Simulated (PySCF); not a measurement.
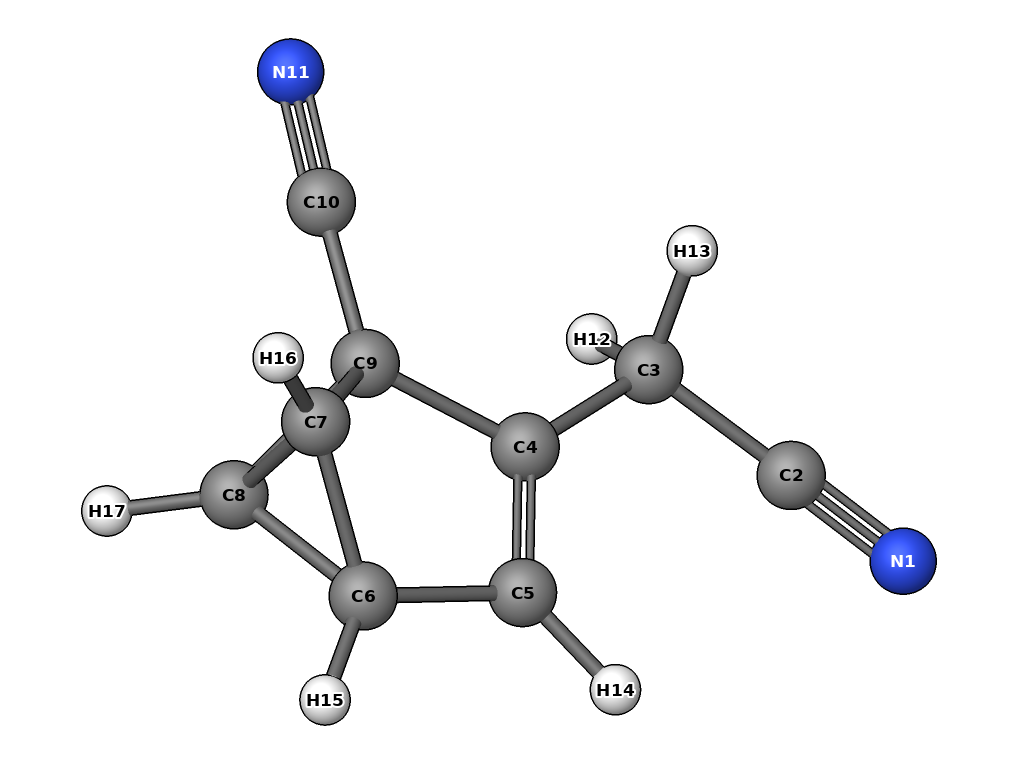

The questions are on Hirshfeld charges. Computed geometry: PBE0-D3(BJ)/def2-SVP optimisation. No frequency run is at hand to confirm it as a minimum. Properties computed with PBE0/pcSseg-1 in acetone (IEF-PCM) (PySCF 2.14.0).

Question: Which atom carries the highest charge (most positive or least negative)?

Answer: C2 (0.11 e).

Question: And the lowest?

Answer: N1 (−0.28 e).

Give the Hirshfeld charges atom by atom.

```tsv
atom	value (e)
N1	−0.28
C2	0.11
C3	−0.03
C4	0.00
C5	−0.06
C6	−0.02
C7	−0.03
C8	−0.03
C9	0.02
C10	0.10
N11	−0.27
H12	0.09
H13	0.09
H14	0.06
H15	0.07
H16	0.09
H17	0.09
```

Time and hardware: the PBE0/pcSseg-1 NMR shielding run behind this (17 atoms in its input) took 1.8 min of wall time on one thread (processor not recorded).
